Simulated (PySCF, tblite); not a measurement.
# BClH4NP: Lewis adducts

Aim: compute the Lewis adducts of BClH4NP (`NB(P)Cl`).

Computed with tblite 0.8.0 and PySCF 2.14.0 and routines of our own; the level stands in each step. Atoms count from 0.

## (1) The starting structure

8 atoms, charge 0, multiplicity 1; geometry from: start built from the parent or by distance geometry.

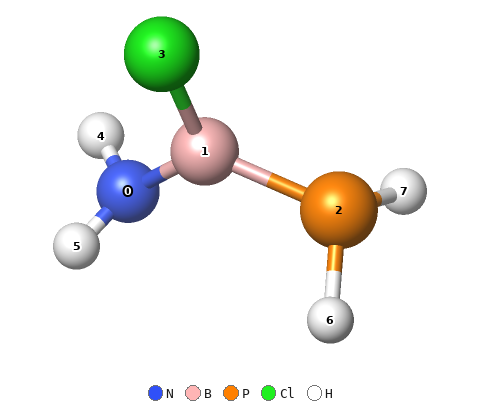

The starting geometry (nitrogen blue, boron pink, phosphorus orange, chlorine green, hydrogen white).

## (2) Geometry optimisation with GFN2-xTB

Job settings and geometry (Å):

```
{"job": {"kind": "relax", "xc": "GFN2-xTB", "basis": "xTB"}, "charge": 0, "multiplicity": 1}
N      1.230100    -0.649600     0.020300
B      0.235700     0.504000     0.104800
P     -1.640400     0.261400     0.003100
Cl     0.836700     2.260100     0.057200
H      1.893900    -0.713700     0.807600
H      1.579800    -0.834400    -0.924000
H     -2.009200    -0.345600    -1.270200
H     -2.108500    -0.463500     1.152000
```

Run with:

```bash
OMP_NUM_THREADS=1 python redox_run.py task.json out
```

The driver reads the jobs from task.json and runs them one after another.

The program printed:

```text
step      E/eV     max force
  0    -360.11657    2.412
  1    -360.43989    1.869
  2    -360.81692    3.309
  3    -360.97706    1.674
  4    -361.12640    0.993
  5    -361.17901    0.722
  6    -361.21541    0.570
  7    -361.23851    0.509
  8    -361.26511    0.558
  9    -361.29295    0.877
 10    -361.33721    1.152
 11    -361.38785    0.995
 12    -361.44130    0.840
 13    -361.50683    1.050
 14    -361.61821    1.585
 15    -361.71988    1.547
 16    -361.79693    1.009
 17    -361.82344    1.556
 18    -361.87108    2.082
 19    -361.91210    0.581
 20    -361.95373    0.450
 21    -362.02328    0.860
 22    -362.04450    0.438
 23    -362.05592    0.369
 24    -362.06690    0.426
 25    -362.07794    0.307
 26    -362.08624    0.291
 27    -362.09232    0.311
 28    -362.09685    0.227
 29    -362.09973    0.204
 30    -362.10289    0.160
 31    -362.10640    0.264
 32    -362.10928    0.275
 33    -362.11112    0.179
 34    -362.11244    0.105
 35    -362.11364    0.118
 36    -362.11494    0.161
 37    -362.11608    0.157
 38    -362.11674    0.089
 39    -362.11705    0.049
 40    -362.11726    0.036
 41    -362.11751    0.051
 42    -362.11781    0.061
 43    -362.11816    0.057
 44    -362.11851    0.059
 45    -362.11886    0.059
 46    -362.11934    0.068
 47    -362.12029    0.117
 48    -362.12259    0.165
 49    -362.12487    0.338
 50    -362.12899    0.193
 51    -362.13316    0.215
 52    -362.13177    0.694
 53    -362.14471    0.217
 54    -362.14982    0.192
 55    -362.14382    0.715
 56    -362.16055    0.281
 57    -362.16380    0.287
 58    -362.16976    0.423
 59    -362.17395    0.202
 60    -362.17813    0.119
 61    -362.18329    0.215
 62    -362.18621    0.403
 63    -362.18945    0.208
 64    -362.19270    0.148
 65    -362.19442    0.107
 66    -362.19505    0.115
 67    -362.19601    0.120
 68    -362.19777    0.135
 69    -362.19981    0.172
 70    -362.20118    0.071
 71    -362.20187    0.085
 72    -362.20225    0.042
 73    -362.20260    0.047
 74    -362.20289    0.036
 75    -362.20299    0.017
 76    -362.20302    0.013
 77    -362.20303    0.016
 78    -362.20307    0.019
 79    -362.20318    0.026
 80    -362.20326    0.033
 81    -362.20333    0.030
 82    -362.20336    0.023
 83    -362.20338    0.016
 84    -362.20339    0.007
```

The steps of the relaxation: (not every step is listed)

```
step  energy from step 0 (eV)  largest force (eV/Å)
   0                   0.0000                2.4123
   1                  -0.3233                1.8687
   2                  -0.7003                3.3086
   3                  -0.8605                1.6736
   4                  -1.0098                0.9933
   5                  -1.0624                0.7223
   6                  -1.0988                0.5698
   7                  -1.1219                0.5090
   8                  -1.1485                0.5579
  15                  -1.6033                1.5470
  22                  -1.9279                0.4382
  29                  -1.9832                0.2038
  36                  -1.9984                0.1608
  43                  -2.0016                0.0565
  50                  -2.0124                0.1927
  57                  -2.0472                0.2873
  64                  -2.0761                0.1481
  71                  -2.0853                0.0854
  78                  -2.0865                0.0186
  79                  -2.0866                0.0259
  80                  -2.0867                0.0333
  81                  -2.0868                0.0299
  82                  -2.0868                0.0226
  83                  -2.0868                0.0157
  84                  -2.0868                0.0075
```

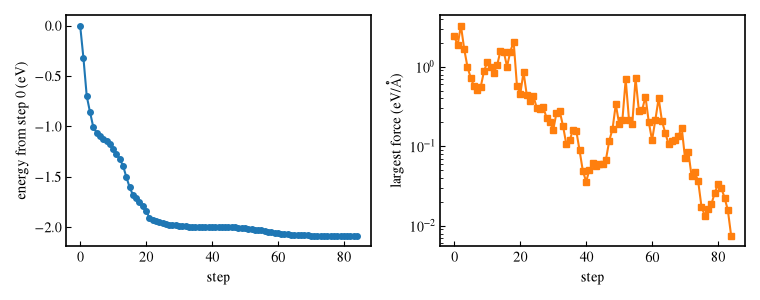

Energy and largest force along the relaxation.

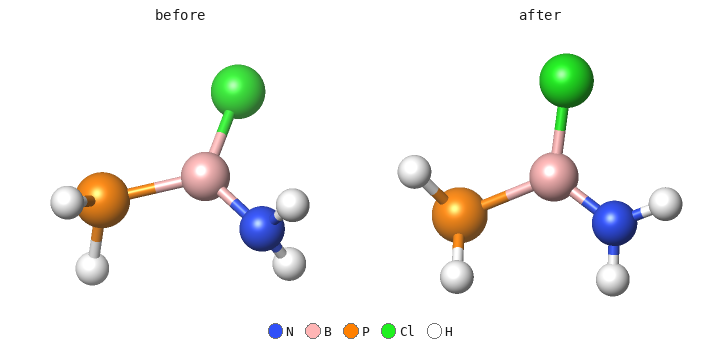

The geometry before (left) and after (right).

Distances of close pairs at the start and the end, largest changes first:

```
  bond  before (Å)  after (Å)  change (Å)
 N0–B1       1.525      1.384      -0.142
B1–Cl3       1.857      1.734      -0.123
 P2–H6       1.458      1.384      -0.073
 P2–H7       1.437      1.382      -0.055
 B1–P2       1.894      1.920      +0.026
 N0–H4       1.032      1.007      -0.024
 N0–H5       1.024      1.006      -0.017
```

The next job starts from the end point, and lists it.

## (3) Harmonic vibrations with GFN2-xTB

Job settings and geometry (Å):

```
{"job": {"kind": "ir", "xc": "GFN2-xTB", "basis": "xTB"}, "charge": 0, "multiplicity": 1}
N      1.248893    -0.389246    -0.251544
B      0.223233     0.456981     0.131346
P     -1.569486     0.242493    -0.521730
Cl     0.611741     1.816676     1.134074
H      2.208039    -0.256107     0.026588
H      1.119919    -1.182363    -0.857328
H     -1.618011    -1.135313    -0.394713
H     -2.206213     0.465704     0.684177
```

The program printed:

```text
mode    cm-1     km/mol
  1     119.5     10.69
  2     183.9      2.41
  3     279.2      0.06
  4     334.5     17.04
  5     474.2      7.32
  6     520.5      3.09
  7     603.0    175.82
  8     670.3     16.38
  9     745.4      6.74
 10     765.9      3.00
 11     967.9    177.42
 12    1130.2     16.67
 13    1319.0    116.28
 14    1512.4    168.43
 15    2313.7     99.57
 16    2401.2    125.75
 17    3475.2     17.21
 18    3515.1      0.53
ZPE 127.589  H(298)-E 145.671  G(298)-E 49.628 kJ/mol  S 322.13 J/(mol K)
```

Which atoms move in the most intense modes:

```
cm⁻¹  km/mol                               atoms
 334    17.0                             B1 68 %
 603   175.8           H4 56 %, H5 22 %, N0 20 %
 968   177.4  B1 41 %, H5 20 %, H4 19 %, N0 14 %
1319   116.3                    B1 59 %, N0 22 %
1512   168.4           H5 39 %, H4 39 %, N0 18 %
2314    99.6                    H6 65 %, H7 32 %
2401   125.8                    H7 65 %, H6 32 %
3475    17.2                    H4 70 %, H5 26 %
```

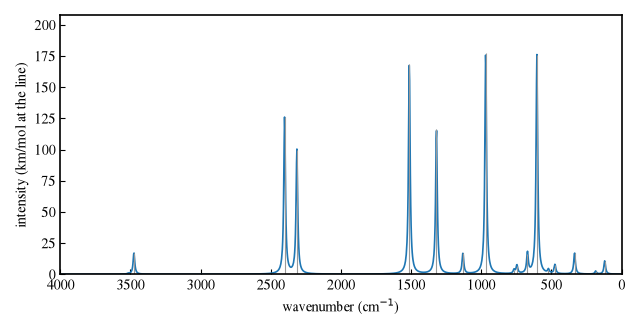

The infrared spectrum from these modes, unscaled. Lines are broadened to a width of 14 cm⁻¹ (Lorentzian).

## (4) Optimising the geometry at PBE-D3(BJ)/def2-SVP

Settings changed since step 3:

```diff
@@ -1,2 +1,2 @@
-{"job": {"kind": "ir", "xc": "GFN2-xTB", "basis": "xTB"}, "charge": 0, "multiplicity": 1}
+{"job": {"xc": "PBE", "basis": "def2-SVP", "d3": "d3bj", "grid": 1, "kind": "geom"}, "charge": 0, "multiplicity": 1}
 N      1.248893    -0.389246    -0.251544
```

The program printed:

```text
step   0  E = -882.88365427  max force = 0.024371
step   1  E = -882.88791973  max force = 0.007365
step   2  E = -882.88821033  max force = 0.001276
step   3  E = -882.88824074  max force = 0.000456
step   4  E = -882.88826251  max force = 0.000645
step   5  E = -882.88827076  max force = 0.000345
optimisation converged
```

Run time: 27 s. Hardware: 1 thread of Intel Xeon at 2.70GHz, shared host.

Relaxation path:

```
step  energy from step 0 (eV)  largest force component (eV/Å)
   0                   0.0000                          1.2532
   1                  -0.1161                          0.3787
   2                  -0.1240                          0.0656
   3                  -0.1248                          0.0234
   4                  -0.1254                          0.0332
   5                  -0.1256                          0.0177
```

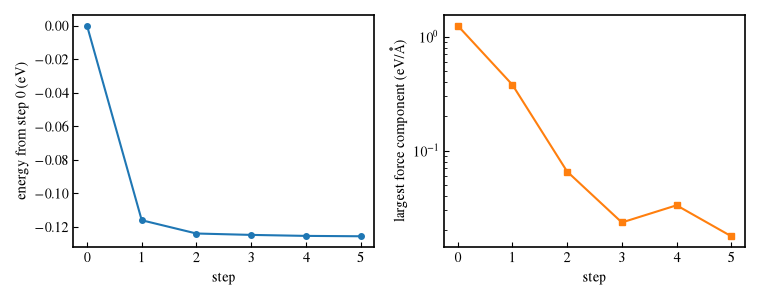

Energy and force, step by step.

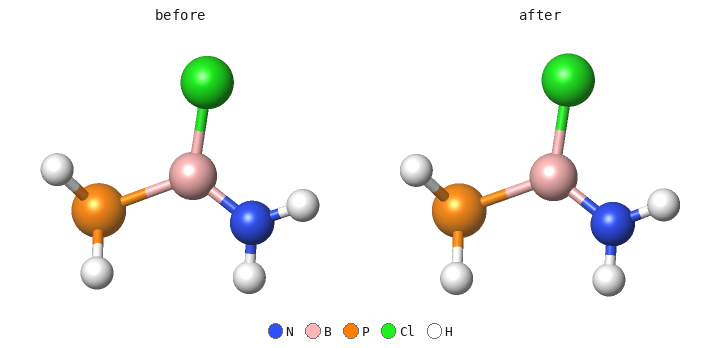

The geometry before (left) and after (right).

Distances of close pairs at the start and the end, largest changes first:

```
  bond  before (Å)  after (Å)  change (Å)
 P2–H6       1.384      1.440      +0.056
B1–Cl3       1.734      1.788      +0.054
 P2–H7       1.382      1.436      +0.054
 B1–P2       1.920      1.939      +0.019
 N0–B1       1.384      1.400      +0.016
 N0–H4       1.007      1.022      +0.014
 N0–H5       1.006      1.020      +0.013
```

Final coordinates:

```
atom    x (Å)    y (Å)    z (Å)
  N0   1.2628  -0.4252  -0.1798
  B1   0.2302   0.4703   0.1218
  P2  -1.5704   0.3039  -0.5784
 Cl3   0.6239   1.9337   1.0707
  H4   2.2280  -0.2643   0.1132
  H5   1.1210  -1.2852  -0.7089
  H6  -1.6437  -1.1340  -0.5408
  H7  -2.2246   0.4815   0.6871
```

```
                         at the end point                value
  point group (found at 0.08 Å tolerance)                   C1
rotational constants (GHz, main isotopes)  6.142, 2.824, 1.961
                        dipole moment (D)                 2.96
```

## (5) Optimising the geometry at PBE-D3(BJ)/def2-SVP

This step treats CH₃−, `[CH3-]`.

Job settings and geometry (Å):

```
{"job": {"xc": "PBE", "basis": "def2-SVP", "d3": "d3bj", "grid": 1, "kind": "geom"}, "charge": -1, "multiplicity": 1}
C      0.011892     0.008874     0.369951
H      1.020904    -0.134785    -0.154118
H     -0.622212    -0.813711    -0.114189
H     -0.390116     0.949167    -0.147352
```

The program printed:

```text
step   0  E = -39.70980407  max force = 0.008065
step   1  E = -39.71034428  max force = 0.004269
step   2  E = -39.71046231  max force = 0.003234
step   3  E = -39.71050247  max force = 0.000680
step   4  E = -39.71050380  max force = 0.000093
optimisation converged
```

Wall time 1.4 s (1 thread of Intel Xeon at 2.70GHz, shared host).

Step by step:

```
step  energy from step 0 (eV)  largest force component (eV/Å)
   0                   0.0000                          0.4147
   1                  -0.0147                          0.2195
   2                  -0.0179                          0.1663
   3                  -0.0190                          0.0350
   4                  -0.0190                          0.0048
```

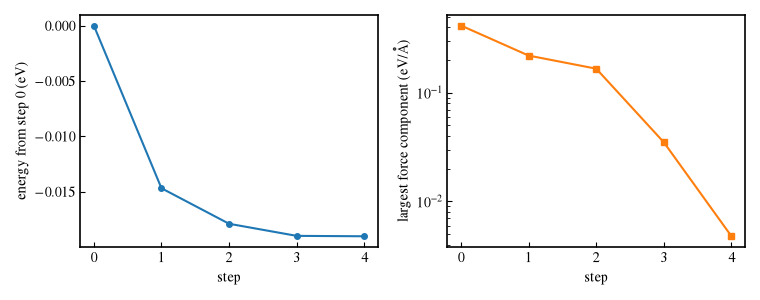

Energy and largest force along the relaxation.

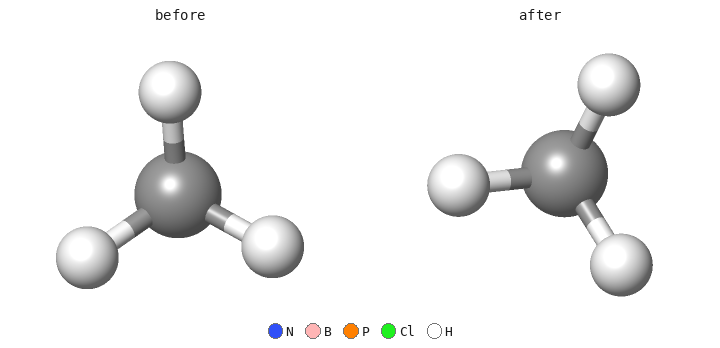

Before and after, at one scale.

Distances of close pairs at the start and the end, largest changes first:

```
 bond  before (Å)  after (Å)  change (Å)
C0–H2       1.146      1.149      +0.003
C0–H1       1.146      1.149      +0.003
C0–H3       1.146      1.149      +0.003
```

Final coordinates:

```xyz
4
CH3
C     0.01290    0.00939    0.41143
H     0.92993    0.37610   -0.17588
H    -0.13526   -0.99150   -0.13316
H    -0.78724    0.61521   -0.14810
```

```
                         at the end point                value
  point group (found at 0.08 Å tolerance)                  C3v
rotational constants (GHz, main isotopes)  221.3, 221.3, 166.8
```

## (6) Relaxing the molecule with GFN2-xTB

This step treats C2H6S, `CSC`.

Job settings and geometry (Å):

```
{"job": {"kind": "relax", "xc": "GFN2-xTB", "basis": "xTB"}, "charge": 0, "multiplicity": 1}
S      0.040900    -0.085700    -1.068600
C      1.443800    -0.026900     0.022900
C     -1.422900     0.045900    -0.003600
H      2.344400     0.362800    -0.485200
H      1.670900    -1.079200     0.383400
H      1.165900     0.519100     0.946800
H     -1.352200     0.846000     0.745000
H     -2.266900     0.351600    -0.670300
H     -1.596800    -0.921400     0.506500
```

The program printed:

```text
step      E/eV     max force
  0    -287.44157    2.189
  1    -287.54803    0.728
  2    -287.57840    0.397
  3    -287.59290    0.438
  4    -287.61145    0.300
  5    -287.61540    0.142
  6    -287.61717    0.151
  7    -287.61927    0.158
  8    -287.62225    0.170
  9    -287.62492    0.162
 10    -287.62688    0.112
 11    -287.62844    0.131
 12    -287.63034    0.179
 13    -287.63294    0.165
 14    -287.63578    0.159
 15    -287.63821    0.164
 16    -287.64044    0.172
 17    -287.64268    0.178
 18    -287.64450    0.155
 19    -287.64567    0.106
 20    -287.64632    0.061
 21    -287.64682    0.066
 22    -287.64750    0.095
 23    -287.64841    0.104
 24    -287.64940    0.104
 25    -287.65035    0.113
 26    -287.65148    0.117
 27    -287.65336    0.187
 28    -287.65643    0.264
 29    -287.66003    0.258
 30    -287.66271    0.141
 31    -287.66390    0.095
 32    -287.66426    0.074
 33    -287.66464    0.057
 34    -287.66490    0.031
 35    -287.66506    0.023
 36    -287.66511    0.023
 37    -287.66516    0.023
 38    -287.66521    0.018
 39    -287.66524    0.014
 40    -287.66526    0.011
 41    -287.66527    0.009
```

Step by step: (not every step is listed)

```
step  energy from step 0 (eV)  largest force (eV/Å)
   0                   0.0000                2.1886
   1                  -0.1065                0.7282
   2                  -0.1368                0.3974
   3                  -0.1513                0.4385
   4                  -0.1699                0.3001
   5                  -0.1738                0.1418
   6                  -0.1756                0.1511
   7                  -0.1777                0.1585
   8                  -0.1807                0.1704
  10                  -0.1853                0.1120
  12                  -0.1888                0.1791
  14                  -0.1942                0.1587
  16                  -0.1989                0.1719
  18                  -0.2029                0.1548
  20                  -0.2047                0.0615
  22                  -0.2059                0.0950
  24                  -0.2078                0.1038
  26                  -0.2099                0.1174
  28                  -0.2149                0.2636
  30                  -0.2211                0.1406
  32                  -0.2227                0.0745
  34                  -0.2233                0.0312
  36                  -0.2235                0.0226
  37                  -0.2236                0.0230
  38                  -0.2236                0.0185
  39                  -0.2237                0.0143
  40                  -0.2237                0.0115
  41                  -0.2237                0.0093
```

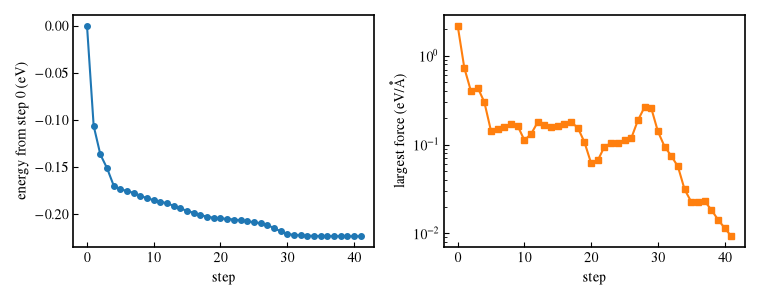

Energy and largest force along the relaxation.

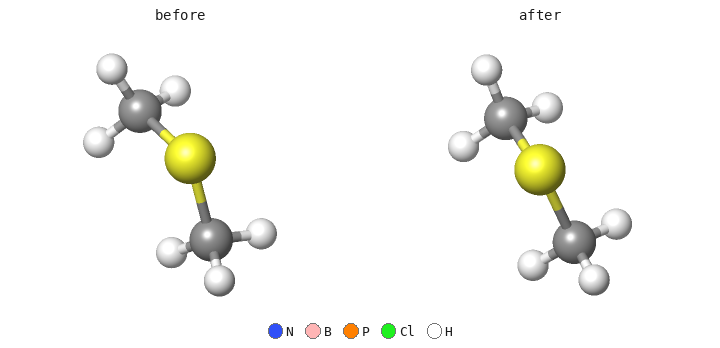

Before and after, at one scale.

Close pairs (by a distance rule), those that changed most:

```
 bond  before (Å)  after (Å)  change (Å)
C1–H4       1.135      1.087      -0.048
S0–C1       1.778      1.815      +0.036
C2–H7       1.118      1.085      -0.033
C1–H5       1.109      1.087      -0.022
C2–H8       1.107      1.086      -0.021
C1–H3       1.105      1.085      -0.020
C2–H6       1.098      1.087      -0.011
S0–C2       1.815      1.815      -0.000
```

The final coordinates are the input of the step that follows.

## (7) Harmonic vibrations with GFN2-xTB

Job settings and geometry (Å):

```
{"job": {"kind": "ir", "xc": "GFN2-xTB", "basis": "xTB"}, "charge": 0, "multiplicity": 1}
S      0.044149     0.255205    -1.127132
C      1.378181    -0.038492     0.067888
C     -1.371567     0.047337    -0.010916
H      2.314514     0.120478    -0.456311
H      1.323904    -1.061845     0.430349
H      1.288711     0.664549     0.891617
H     -1.364110     0.835726     0.737194
H     -2.268116     0.118629    -0.617334
H     -1.318542    -0.929600     0.461525
```

The program printed:

```text
mode    cm-1     km/mol
  1     147.3      0.02
  2     168.3      1.46
  3     261.1      0.37
  4     717.8      0.83
  5     743.9     17.63
  6     892.2      0.77
  7     929.2      0.01
  8     965.1      0.99
  9    1007.4     27.52
 10    1316.5      4.30
 11    1322.8      1.48
 12    1447.5     11.26
 13    1449.8      0.04
 14    1455.3      0.09
 15    1456.8     11.06
 16    3016.3     11.49
 17    3018.1      9.87
 18    3021.0     15.01
 19    3023.5      6.45
 20    3063.4      3.71
 21    3066.0      6.91
ZPE 194.329  H(298)-E 209.915  G(298)-E 124.608 kJ/mol  S 286.12 J/(mol K)
```

The strongest bands and the atoms that carry them (share of the mass-weighted mode):

```
cm⁻¹  km/mol                               atoms
 744    17.6           S0 35 %, C2 29 %, C1 28 %
1007    27.5                    H3 22 %, H7 22 %
1448    11.3  H8 26 %, H5 23 %, H6 18 %, H4 17 %
1457    11.1  H3 26 %, H7 25 %, H4 15 %, H6 14 %
3016    11.5                    H4 78 %, H6 13 %
3018     9.9                    H6 77 %, H4 12 %
3021    15.0                    H5 78 %, H8 12 %
3066     6.9                    H7 57 %, H3 34 %
```

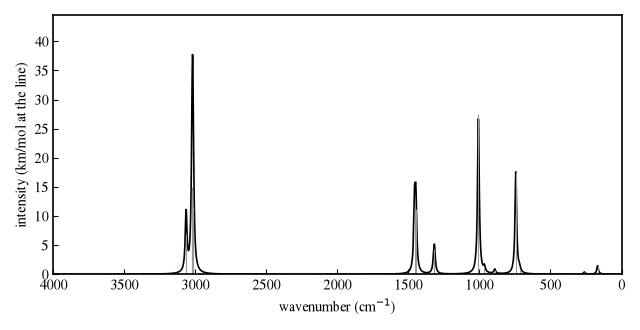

The infrared spectrum from these modes, unscaled. Lines are broadened to a width of 14 cm⁻¹ (Lorentzian).

## (8) Relaxing the molecule at PBE-D3(BJ)/def2-SVP

This step treats C2H6S, `CSC`.

Settings changed since step 7:

```diff
@@ -1,2 +1,2 @@
-{"job": {"kind": "ir", "xc": "GFN2-xTB", "basis": "xTB"}, "charge": 0, "multiplicity": 1}
+{"job": {"xc": "PBE", "basis": "def2-SVP", "d3": "d3bj", "grid": 1, "kind": "geom"}, "charge": 0, "multiplicity": 1}
 S      0.044149     0.255205    -1.127132
```

The program printed:

```text
step   0  E = -477.53617667  max force = 0.014439
step   1  E = -477.53857416  max force = 0.001139
step   2  E = -477.53861981  max force = 0.000258
step   3  E = -477.53864264  max force = 0.000430
step   4  E = -477.53864805  max force = 0.000180
optimisation converged
```

Run time: 13 s. Hardware: 1 thread of Intel Xeon at 2.70GHz, shared host.

Relaxation path:

```
step  energy from step 0 (eV)  largest force component (eV/Å)
   0                   0.0000                          0.7425
   1                  -0.0652                          0.0586
   2                  -0.0665                          0.0133
   3                  -0.0671                          0.0221
   4                  -0.0672                          0.0093
```

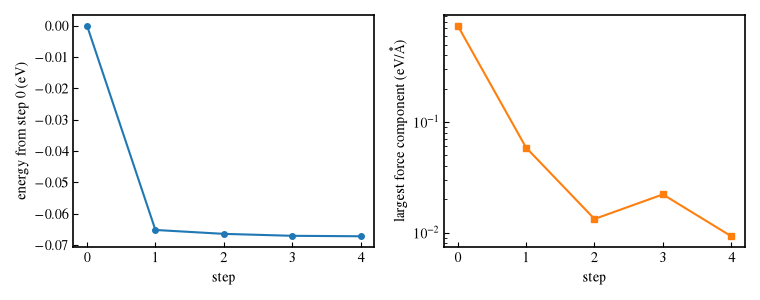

Energy and largest force along the relaxation.

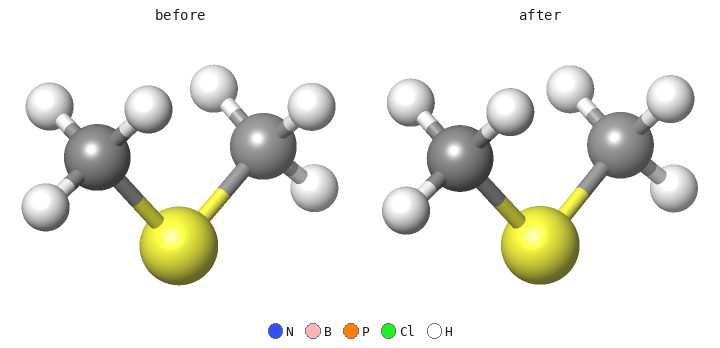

The geometry before (left) and after (right).

Distances of close pairs at the start and the end, largest changes first:

```
 bond  before (Å)  after (Å)  change (Å)
C2–H8       1.086      1.110      +0.023
C1–H5       1.087      1.110      +0.023
C2–H6       1.087      1.110      +0.023
C1–H4       1.087      1.110      +0.023
C2–H7       1.085      1.107      +0.022
C1–H3       1.085      1.107      +0.022
S0–C1       1.815      1.818      +0.003
S0–C2       1.815      1.818      +0.003
```

The end geometry:

```xyz
9

S     0.0516    0.2360   -1.1290
C     1.3891    0.0232    0.0836
C    -1.3818   -0.0137   -0.0397
H     2.3428    0.1598   -0.4619
H     1.3805   -0.9931    0.5295
H     1.3341    0.7808    0.8927
H    -1.4194    0.7462    0.7683
H    -2.2872    0.0955   -0.6673
H    -1.3844   -1.0286    0.4094
```

```
                         at the end point                 value
  point group (found at 0.08 Å tolerance)                   C2v
rotational constants (GHz, main isotopes)  17.602, 7.433, 5.610
                        dipole moment (D)                  1.45
```

(Part 1 of 4 ends here.)
